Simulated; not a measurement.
# C₂H₁₂Si₃: a torsion, relaxed point by point, part 3 of 3

Wanted for C₂H₁₂Si₃: a torsion, relaxed point by point.

Gaussian bases. The steps go on from the part before.

**15. Turn 100°, wB97M-V/def2-TZVPP**

input.yaml

```yaml
crystal:
  periodic: [false, false, false]
  atoms:
    - { symbol: Si, position_ang: [-2.15872275, 0.54033381, 0.82084222] }
    - { symbol: C, position_ang: [-1.16635739, 0.69468337, -0.75883722] }
    - { symbol: Si, position_ang: [-0.09692335, -0.78774556, -1.1691495] }
    - { symbol: C, position_ang: [1.19647992, -1.09265317, 0.15139597] }
    - { symbol: Si, position_ang: [2.23183841, 0.40112908, 0.59039002] }
    - { symbol: H, position_ang: [-1.33691162, -0.05275062, 1.91136842] }
    - { symbol: H, position_ang: [-2.65842015, 1.8631366, 1.28215923] }
    - { symbol: H, position_ang: [-3.32473791, -0.35652308, 0.59994611] }
    - { symbol: H, position_ang: [-0.52281445, 1.57841134, -0.68631237] }
    - { symbol: H, position_ang: [-1.85842247, 0.87466573, -1.58812578] }
    - { symbol: H, position_ang: [-0.96399552, -1.99149351, -1.31571366] }
    - { symbol: H, position_ang: [0.5936152, -0.56371357, -2.4704068] }
    - { symbol: H, position_ang: [1.8607375, -1.88963254, -0.20012425] }
    - { symbol: H, position_ang: [0.70977154, -1.45956223, 1.06086968] }
    - { symbol: H, position_ang: [3.33232815, 0.04553874, 1.5260004] }
    - { symbol: H, position_ang: [2.83006373, 0.99596619, -0.63610806] }
    - { symbol: H, position_ang: [1.38942243, 1.44186457, 1.24063662] }
basis:
  gaussian: { orbitals: def2-TZVPP }
hamiltonian:
  xc: { name: wB97M-V }
```

Started as:

```
dft run input.yaml --threads 8 --pin off --max-ram 22528MiB --backend cpu --events-out ev --progress --plain --runs-dir out
```

The program printed (excerpt; [...] marks lines left out):

```text
Warning: RAYON_NUM_THREADS=8 ignored (pool sized by the plan → 8); use --threads N
[...]
Functional definition: wB97M-V
[...]
  gx(w, u) = 1 - cx + cx01*u + cx10*w
  gss(w, u) = css00 + css04*u^4 + css10*w + css20*w^2 + css43*w^4*u^3
  gos(w, u) = cos00 + cos10*w + (cos20 + cos21*u)*w^2 + (cos60 + cos61*u)*w^6
[...]
      + integral(e_c_pw_mod_opposite_spin*gos(b97_w_opposite, b97_u_opposite)) + vv10(b, c)
1941 factors; their error is unknown
486 factors; integrals over basis functions are off by at most 1.1e-5 eV
[...]
mean field -25901.03411710 eV, -951.8454474521 hartree, gradient 1.3e-5 eV, S^2 0.000000; 0 other end points of the search recorded, 0 dependent functions left out
reference -25901.03418703 eV, -951.8454500218 hartree; 33, 33 occupied and 323, 323 virtual orbitals, 1941 factors
Total energy: -25901.03418703 eV, -951.8454500218 hartree
```

Wall time 2.8 s (8 threads of AMD EPYC 9R45 (Zen 5), shared host); peak memory 1.4 GiB.

**16. Turn 0°, PBE-D4/def2-TZVPP**

input.yaml

```yaml
crystal:
  periodic: [false, false, false]
  atoms:
    - { symbol: Si, position_ang: [-2.1674065, 0.49683245, 0.83288744] }
    - { symbol: C, position_ang: [-1.20906076, 0.69394689, -0.76116425] }
    - { symbol: Si, position_ang: [-0.08708202, -0.74481031, -1.18598167] }
    - { symbol: C, position_ang: [1.16560057, -1.06554229, 0.16946953] }
    - { symbol: Si, position_ang: [2.27077444, 0.38770641, 0.57560143] }
    - { symbol: H, position_ang: [-2.98843216, -0.74354107, 0.78896529] }
    - { symbol: H, position_ang: [-1.23908464, 0.3936992, 1.99148393] }
    - { symbol: H, position_ang: [-3.072943, 1.65360367, 1.06766528] }
    - { symbol: H, position_ang: [-0.61504116, 1.61240576, -0.70326975] }
    - { symbol: H, position_ang: [-1.92301047, 0.82720873, -1.58135843] }
    - { symbol: H, position_ang: [-0.92317214, -1.9595545, -1.40073967] }
    - { symbol: H, position_ang: [0.64001206, -0.46237415, -2.45575873] }
    - { symbol: H, position_ang: [1.79678864, -1.90673424, -0.13744841] }
    - { symbol: H, position_ang: [0.64266823, -1.37528824, 1.0807195] }
    - { symbol: H, position_ang: [3.26993384, 0.03384767, 1.61948981] }
    - { symbol: H, position_ang: [2.99952727, 0.83532539, -0.6422221] }
    - { symbol: H, position_ang: [1.46433782, 1.53360862, 1.07693083] }
basis:
  gaussian: { orbitals: def2-TZVPP }
hamiltonian:
  xc: pbe
  dispersion: d4
```

Started as:

```
dft run input.yaml --threads 8 --pin off --max-ram 22528MiB --backend cpu --events-out ev --progress --plain --runs-dir out
```

The program printed (excerpt; [...] marks lines left out):

```text
Warning: RAYON_NUM_THREADS=8 ignored (pool sized by the plan → 8); use --threads N
[...]
Functional definition: PBE
[...]
1932 factors; their error is unknown
[...]
mean field -25888.60262146 eV, -951.3885984137 hartree, gradient 5.0e-5 eV, S^2 0.000000; 0 other end points of the search recorded, 0 dependent functions left out
reference -25888.60267828 eV, -951.3886005017 hartree; 33, 33 occupied and 323, 323 virtual orbitals, 1932 factors
Total energy: -25889.05564304 eV, -951.4052466496 hartree
```

It took 0.83 s on 8 threads of AMD EPYC 9R45 (Zen 5), shared host; peak memory 0.69 GiB.

**17. Turn 20°, PBE-D4/def2-TZVPP**

input.yaml

```yaml
crystal:
  periodic: [false, false, false]
  atoms:
    - { symbol: Si, position_ang: [-2.14192631, 0.47220027, 0.84451967] }
    - { symbol: C, position_ang: [-1.23461098, 0.70417662, -0.77691899] }
    - { symbol: Si, position_ang: [-0.08561517, -0.71166659, -1.20424163] }
    - { symbol: C, position_ang: [1.13077018, -1.04488153, 0.18134181] }
    - { symbol: Si, position_ang: [2.28055516, 0.37758334, 0.57398546] }
    - { symbol: H, position_ang: [-2.51472369, -0.95781294, 1.03120246] }
    - { symbol: H, position_ang: [-1.26187671, 0.85380815, 1.9820418] }
    - { symbol: H, position_ang: [-3.3779088, 1.29697984, 0.90920628] }
    - { symbol: H, position_ang: [-0.67745963, 1.64560651, -0.74245356] }
    - { symbol: H, position_ang: [-1.9692937, 0.79577691, -1.58414304] }
    - { symbol: H, position_ang: [-0.90872355, -1.92668522, -1.46059734] }
    - { symbol: H, position_ang: [0.67233784, -0.40236811, -2.44979156] }
    - { symbol: H, position_ang: [1.73765961, -1.91561727, -0.09003236] }
    - { symbol: H, position_ang: [0.57815129, -1.31484519, 1.08838021] }
    - { symbol: H, position_ang: [3.20124054, 0.03679498, 1.69184434] }
    - { symbol: H, position_ang: [3.09697915, 0.72125786, -0.62139322] }
    - { symbol: H, position_ang: [1.50400078, 1.58506427, 0.96603567] }
basis:
  gaussian: { orbitals: def2-TZVPP }
hamiltonian:
  xc: pbe
  dispersion: d4
```

Started as:

```
dft run input.yaml --threads 8 --pin off --max-ram 22528MiB --backend cpu --events-out ev --progress --plain --runs-dir out
```

The program printed (excerpt; [...] marks lines left out):

```text
Warning: RAYON_NUM_THREADS=8 ignored (pool sized by the plan → 8); use --threads N
[...]
[... 1 set-up line as earlier in the session ...]
[...]
1932 factors; their error is unknown
[...]
mean field -25888.59121627 eV, -951.3881792806 hartree, gradient 4.9e-5 eV, S^2 0.000000; 0 other end points of the search recorded, 0 dependent functions left out
reference -25888.59127325 eV, -951.3881813746 hartree; 33, 33 occupied and 323, 323 virtual orbitals, 1932 factors
Total energy: -25889.04545601 eV, -951.4048722830 hartree
```

It took 0.82 s on 8 threads of AMD EPYC 9R45 (Zen 5), shared host; peak memory 0.68 GiB.

**18. Turn 40°, PBE-D4/def2-TZVPP**

input.yaml

```yaml
crystal:
  periodic: [false, false, false]
  atoms:
    - { symbol: Si, position_ang: [-2.1452006, 0.49285439, 0.8331562] }
    - { symbol: C, position_ang: [-1.20859397, 0.7049427, -0.77953701] }
    - { symbol: Si, position_ang: [-0.08926, -0.73765259, -1.1934556] }
    - { symbol: C, position_ang: [1.15075967, -1.05909201, 0.17382771] }
    - { symbol: Si, position_ang: [2.2620994, 0.38868032, 0.58298854] }
    - { symbol: H, position_ang: [-2.14101259, -0.93403991, 1.26379457] }
    - { symbol: H, position_ang: [-1.49704367, 1.27842428, 1.91706805] }
    - { symbol: H, position_ang: [-3.55956334, 0.93449026, 0.70730188] }
    - { symbol: H, position_ang: [-0.6283394, 1.63154682, -0.73912886] }
    - { symbol: H, position_ang: [-1.92853956, 0.8150803, -1.59695199] }
    - { symbol: H, position_ang: [-0.93553441, -1.94538043, -1.40630347] }
    - { symbol: H, position_ang: [0.65084188, -0.46913553, -2.45911799] }
    - { symbol: H, position_ang: [1.77833648, -1.90684466, -0.12222196] }
    - { symbol: H, position_ang: [0.61618214, -1.36289969, 1.08078285] }
    - { symbol: H, position_ang: [3.25425007, 0.03100454, 1.63227987] }
    - { symbol: H, position_ang: [2.99952519, 0.83294418, -0.6307184] }
    - { symbol: H, position_ang: [1.45570268, 1.53645579, 1.0803398] }
basis:
  gaussian: { orbitals: def2-TZVPP }
hamiltonian:
  xc: pbe
  dispersion: d4
```

Started as:

```
dft run input.yaml --threads 8 --pin off --max-ram 22528MiB --backend cpu --events-out ev --progress --plain --runs-dir out
```

The program printed (excerpt; [...] marks lines left out):

```text
Warning: RAYON_NUM_THREADS=8 ignored (pool sized by the plan → 8); use --threads N
[...]
[... 1 set-up line as earlier in the session ...]
[...]
1932 factors; their error is unknown
[...]
mean field -25888.56812469 eV, -951.3873306806 hartree, gradient 4.3e-5 eV, S^2 0.000000; 0 other end points of the search recorded, 0 dependent functions left out
reference -25888.56818135 eV, -951.3873327630 hartree; 33, 33 occupied and 323, 323 virtual orbitals, 1932 factors
Total energy: -25889.02196213 eV, -951.4040088991 hartree
```

Wall time 0.83 s (8 threads of AMD EPYC 9R45 (Zen 5), shared host); peak memory 0.68 GiB.

**19. Turn 60°, PBE-D4/def2-TZVPP**

input.yaml

```yaml
crystal:
  periodic: [false, false, false]
  atoms:
    - { symbol: Si, position_ang: [-2.10339864, 0.55961049, 0.82566783] }
    - { symbol: C, position_ang: [-1.16131753, 0.69152106, -0.79492377] }
    - { symbol: Si, position_ang: [-0.09638574, -0.79699293, -1.19100782] }
    - { symbol: C, position_ang: [1.18753841, -1.10569807, 0.13850693] }
    - { symbol: Si, position_ang: [2.18058666, 0.401644, 0.62554409] }
    - { symbol: H, position_ang: [-1.76980894, -0.7046199, 1.54093352] }
    - { symbol: H, position_ang: [-1.77497238, 1.6908804, 1.73263313] }
    - { symbol: H, position_ang: [-3.57064381, 0.55670021, 0.58282992] }
    - { symbol: H, position_ang: [-0.53014402, 1.58538346, -0.76936227] }
    - { symbol: H, position_ang: [-1.87607238, 0.83348825, -1.61112593] }
    - { symbol: H, position_ang: [-0.97517019, -1.9923579, -1.3344777] }
    - { symbol: H, position_ang: [0.6051527, -0.58740479, -2.48914141] }
    - { symbol: H, position_ang: [1.87199079, -1.88143607, -0.22113695] }
    - { symbol: H, position_ang: [0.69574616, -1.50285696, 1.03259996] }
    - { symbol: H, position_ang: [3.29068518, 0.05019286, 1.55123311] }
    - { symbol: H, position_ang: [2.76126179, 1.05602309, -0.5789342] }
    - { symbol: H, position_ang: [1.3025015, 1.39154475, 1.3078461] }
basis:
  gaussian: { orbitals: def2-TZVPP }
hamiltonian:
  xc: pbe
  dispersion: d4
```

Started as:

```
dft run input.yaml --threads 8 --pin off --max-ram 22528MiB --backend cpu --events-out ev --progress --plain --runs-dir out
```

The program printed (excerpt; [...] marks lines left out):

```text
Warning: RAYON_NUM_THREADS=8 ignored (pool sized by the plan → 8); use --threads N
[...]
[... 1 set-up line as earlier in the session ...]
[...]
1932 factors; their error is unknown
[...]
mean field -25888.55530218 eV, -951.3868594619 hartree, gradient 3.1e-5 eV, S^2 0.000000; 0 other end points of the search recorded, 0 dependent functions left out
reference -25888.55535897 eV, -951.3868615489 hartree; 33, 33 occupied and 323, 323 virtual orbitals, 1932 factors
Total energy: -25889.01239573 eV, -951.4036573402 hartree
```

Run time: 0.82 s. Hardware: 8 threads of AMD EPYC 9R45 (Zen 5), shared host; peak memory 0.69 GiB.

**20. Turn 80°, PBE-D4/def2-TZVPP**

input.yaml

```yaml
crystal:
  periodic: [false, false, false]
  atoms:
    - { symbol: Si, position_ang: [-2.1002973, 0.57634054, 0.82337428] }
    - { symbol: C, position_ang: [-1.14567911, 0.68802469, -0.787832] }
    - { symbol: Si, position_ang: [-0.10236876, -0.81598744, -1.18476644] }
    - { symbol: C, position_ang: [1.20279023, -1.11641105, 0.12611245] }
    - { symbol: Si, position_ang: [2.16236048, 0.40673172, 0.62948148] }
    - { symbol: H, position_ang: [-1.47468298, -0.40281672, 1.75526099] }
    - { symbol: H, position_ang: [-2.16686197, 1.8924849, 1.51204913] }
    - { symbol: H, position_ang: [-3.48694224, 0.10638931, 0.56127939] }
    - { symbol: H, position_ang: [-0.48711276, 1.56235235, -0.75007313] }
    - { symbol: H, position_ang: [-1.85214931, 0.86104582, -1.60538405] }
    - { symbol: H, position_ang: [-0.98746612, -2.0100057, -1.30092061] }
    - { symbol: H, position_ang: [0.57730189, -0.6234623, -2.49685587] }
    - { symbol: H, position_ang: [1.90217218, -1.86822101, -0.25485628] }
    - { symbol: H, position_ang: [0.73174645, -1.53962763, 1.01902422] }
    - { symbol: H, position_ang: [3.29342303, 0.06792426, 1.53416024] }
    - { symbol: H, position_ang: [2.70928088, 1.09934298, -0.56961814] }
    - { symbol: H, position_ang: [1.26909563, 1.36193441, 1.34138734] }
basis:
  gaussian: { orbitals: def2-TZVPP }
hamiltonian:
  xc: pbe
  dispersion: d4
```

Started as:

```
dft run input.yaml --threads 8 --pin off --max-ram 22528MiB --backend cpu --events-out ev --progress --plain --runs-dir out
```

The program printed (excerpt; [...] marks lines left out):

```text
Warning: RAYON_NUM_THREADS=8 ignored (pool sized by the plan → 8); use --threads N
[...]
[... 1 set-up line as earlier in the session ...]
[...]
1932 factors; their error is unknown
[...]
mean field -25888.56859804 eV, -951.3873480761 hartree, gradient 3.4e-5 eV, S^2 0.000000; 0 other end points of the search recorded, 0 dependent functions left out
reference -25888.56865460 eV, -951.3873501543 hartree; 33, 33 occupied and 323, 323 virtual orbitals, 1932 factors
Total energy: -25889.02677524 eV, -951.4041857774 hartree
```

It took 0.83 s on 8 threads of AMD EPYC 9R45 (Zen 5), shared host; peak memory 0.69 GiB.

**21. Turn 100°, PBE-D4/def2-TZVPP**

input.yaml

```yaml
crystal:
  periodic: [false, false, false]
  atoms:
    - { symbol: Si, position_ang: [-2.15872275, 0.54033381, 0.82084222] }
    - { symbol: C, position_ang: [-1.16635739, 0.69468337, -0.75883722] }
    - { symbol: Si, position_ang: [-0.09692335, -0.78774556, -1.1691495] }
    - { symbol: C, position_ang: [1.19647992, -1.09265317, 0.15139597] }
    - { symbol: Si, position_ang: [2.23183841, 0.40112908, 0.59039002] }
    - { symbol: H, position_ang: [-1.33691162, -0.05275062, 1.91136842] }
    - { symbol: H, position_ang: [-2.65842015, 1.8631366, 1.28215923] }
    - { symbol: H, position_ang: [-3.32473791, -0.35652308, 0.59994611] }
    - { symbol: H, position_ang: [-0.52281445, 1.57841134, -0.68631237] }
    - { symbol: H, position_ang: [-1.85842247, 0.87466573, -1.58812578] }
    - { symbol: H, position_ang: [-0.96399552, -1.99149351, -1.31571366] }
    - { symbol: H, position_ang: [0.5936152, -0.56371357, -2.4704068] }
    - { symbol: H, position_ang: [1.8607375, -1.88963254, -0.20012425] }
    - { symbol: H, position_ang: [0.70977154, -1.45956223, 1.06086968] }
    - { symbol: H, position_ang: [3.33232815, 0.04553874, 1.5260004] }
    - { symbol: H, position_ang: [2.83006373, 0.99596619, -0.63610806] }
    - { symbol: H, position_ang: [1.38942243, 1.44186457, 1.24063662] }
basis:
  gaussian: { orbitals: def2-TZVPP }
hamiltonian:
  xc: pbe
  dispersion: d4
```

Started as:

```
dft run input.yaml --threads 8 --pin off --max-ram 22528MiB --backend cpu --events-out ev --progress --plain --runs-dir out
```

The program printed (excerpt; [...] marks lines left out):

```text
Warning: RAYON_NUM_THREADS=8 ignored (pool sized by the plan → 8); use --threads N
[...]
[... 1 set-up line as earlier in the session ...]
[...]
1932 factors; their error is unknown
[...]
mean field -25888.59288665 eV, -951.3882406660 hartree, gradient 3.4e-5 eV, S^2 0.000000; 0 other end points of the search recorded, 0 dependent functions left out
reference -25888.59294332 eV, -951.3882427484 hartree; 33, 33 occupied and 323, 323 virtual orbitals, 1932 factors
Total energy: -25889.04715530 eV, -951.4049347310 hartree
```

Wall time 0.82 s (8 threads of AMD EPYC 9R45 (Zen 5), shared host); peak memory 0.69 GiB.

**22. The levels compared**

```
            level  Si1–C2 (Å)  C2–Si3 (Å)  Si3–C4 (Å)  rotational constants (MHz)  dipole (D)  CPU time
PBE0-D4/def2-TZVP      1.8704      1.8733      1.8733        3167, 1254.9, 1040.5        0.26      67 s
```

Constants are for the commonest isotopes at the equilibrium geometry; times are CPU times of the relaxations.

**23. The curves**

Energy above each level's lowest point, in kJ/mol:

| turn (°) | PBE0-D4/def2-TZVP | wB97M-V/def2-TZVPP | PBE-D4/def2-TZVPP |
| --- | --- | --- | --- |
| 0 | 0.00 | 0.00 | 0.00 |
| 20 | 1.00 | 0.94 | 0.98 |
| 40 | 3.38 | 3.42 | 3.25 |
| 60 | 4.36 | 4.30 | 4.17 |
| 80 | 2.87 | 2.65 | 2.79 |
| 100 | 0.85 | 0.77 | 0.82 |

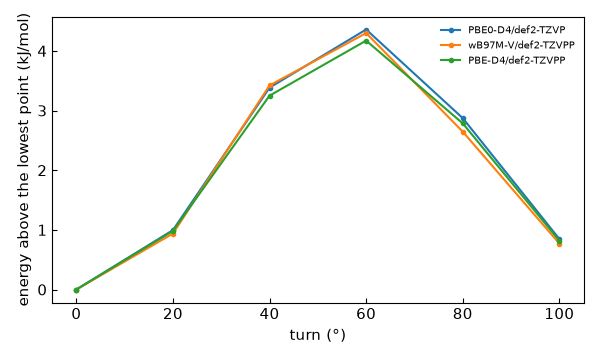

The curves; lines join the points.

**24. Outcome**

What follows sums up all 3 parts.

```
                                     quantity        value
                  Si1–C2 at PBE0-D4/def2-TZVP      1.870 Å
                  C2–Si3 at PBE0-D4/def2-TZVP      1.873 Å
                  Si3–C4 at PBE0-D4/def2-TZVP      1.873 Å
 highest less lowest point, PBE0-D4/def2-TZVP  4.36 kJ/mol
highest less lowest point, wB97M-V/def2-TZVPP  4.30 kJ/mol
 highest less lowest point, PBE-D4/def2-TZVPP  4.17 kJ/mol
```

**Reading.** The highest point of the scan lies 4.2 to 4.4 kJ/mol above the lowest, by level. These are electronic energies on the points scanned, without zero-point energy.
